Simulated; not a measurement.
**Es⁺: atomic calculation**

Es⁺ (Z = 99, 98 electrons) in the configuration [Rn] 5f11 7s1. Computed at this level: non-relativistic Kohn-Sham, TPSS, spin-unpolarised, spherical densities, point nucleus (the in-house radial solver).

**Log**
```
1s      1   2.0000       -4301.40828851
2s      1   2.0000        -757.14631165
2p      1   6.0000        -734.22228100
3s      1   2.0000        -195.43834413
3p      1   6.0000        -184.07049791
3d      1  10.0000        -162.90533658
4s      1   2.0000         -51.24164345
4p      1   6.0000         -45.84757270
4d      1  10.0000         -35.77967207
4f      1  14.0000         -21.74006494
5s      1   2.0000         -11.27610857
5p      1   6.0000          -9.09164349
5d      1  10.0000          -5.22343963
5f      1  11.0000          -0.69581715
6s      1   2.0000          -1.64407626
6p      1   6.0000          -1.05724026
7s      1   1.0000          -0.27828914
Etot -30548.786915585926
Ekin 30543.07400697897
Encl -72476.745938437
Eh 11875.535365130818
Exc -490.65034925871737
err 2.0775804100515744e-07
it 13
```

**Orbitals**

| orbital | occupation | energy (eV) | ⟨r⟩ (bohr) | outer maximum (bohr) |
| --- | --- | --- | --- | --- |
| 1s | 2 | −117047.3 | 0.01526 | 0.0101 |
| 2s | 2 | −20603.0 | 0.06370 | 0.0547 |
| 2p | 6 | −19979.2 | 0.05368 | 0.0423 |
| 3s | 2 | −5318.1 | 0.1577 | 0.147 |
| 3p | 6 | −5008.8 | 0.1493 | 0.138 |
| 3d | 10 | −4432.9 | 0.1290 | 0.107 |
| 4s | 2 | −1394.4 | 0.3319 | 0.318 |
| 4p | 6 | −1247.6 | 0.3301 | 0.314 |
| 4d | 10 | −973.614 | 0.3238 | 0.301 |
| 4f | 14 | −591.577 | 0.3056 | 0.251 |
| 5s | 2 | −306.839 | 0.6728 | 0.642 |
| 5p | 6 | −247.396 | 0.6969 | 0.657 |
| 5d | 10 | −142.137 | 0.7616 | 0.695 |
| 6s | 2 | −44.738 | 1.543 | 1.39 |
| 6p | 6 | −28.769 | 1.744 | 1.52 |
| 5f | 11 | −18.934 | 1.053 | 0.811 |
| 7s | 1 | −7.573 | 4.271 | 3.77 |

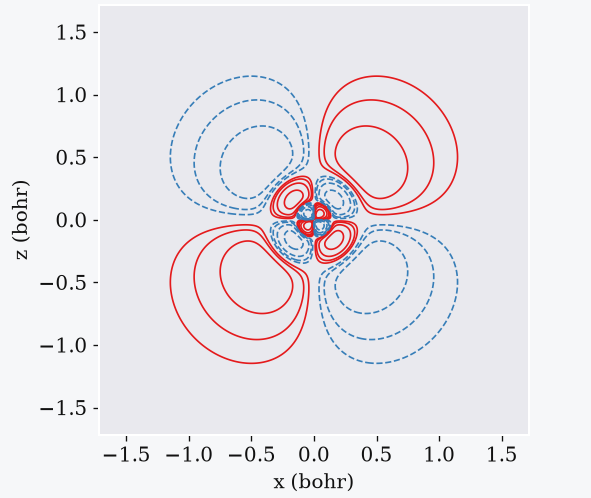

**Figure 1.** One occupied orbital is shown. In the xz plane through the nucleus, contours of ψ are drawn, solid for positive and dashed for negative values, each about twice the one before. The radial function comes from the spherical calculation and is multiplied by a real spherical harmonic; the overall sign is chosen so that the largest lobe of P(r) is positive. It is 5d(xz). It has the nodal planes xy and yz and 2 radial nodes, at r = 0.145 and 0.384 bohr. The outermost maximum of P² lies at 0.695 bohr, ⟨r⟩ = 0.762 bohr, 90 % of the charge lies within 1.10 bohr, and the eigenvalue is −142.1 eV, with 10 electrons in the shell.

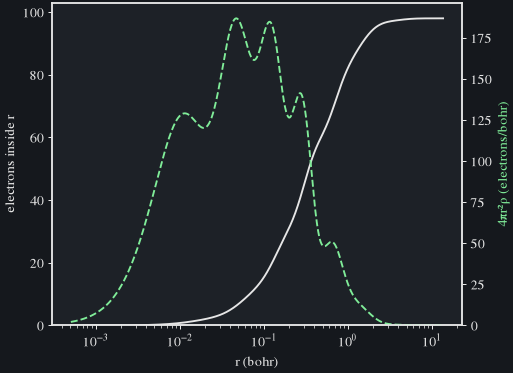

**Figure 2.** The number of electrons inside radius r (solid) and the radial density 4πr²ρ (dashed). The count levels off at 98 electrons. Half of them lie within 0.334 bohr, 90 % within 1.33 bohr and 99 % within 3.16 bohr. The radial density has minima at 0.0194, 0.0767, 0.202 and 0.523 bohr, where the count stands at 1.9, 11.4, 31.3 and 62.1; these part the shells that the density resolves.

**Input file**
```
Z 99
configuration [Rn] 5f11 7s1
relativity non-relativistic
functional tpss,tpss
spin unpolarised
nucleus point
```

Energies in input and log are in hartree, lengths in bohr.

Launched within a batch (the task file carries these settings):
```bash
python <driver script> task.json out
```

**Results in brief**

```tsv
quantity	value
outcome	converged
total energy	−30548.7869 hartree
kinetic energy	30543.0740 hartree
electron–nucleus energy	−72476.7459 hartree
Hartree energy	11875.5354 hartree
exchange–correlation energy	−490.650349 hartree
radius at density 0.001 e/bohr³	4.63 bohr
SCF iterations	13
hardware	1 thread of Arm Neoverse N1, 77 GiB of memory available, shared host
```

**Remarks**

Relativity is left out, which matters for an atom this heavy.

Timing: the run behind this took 0.22 s of wall time on one thread of Arm Neoverse N1. The machine was shared with other jobs, which can slow a run.
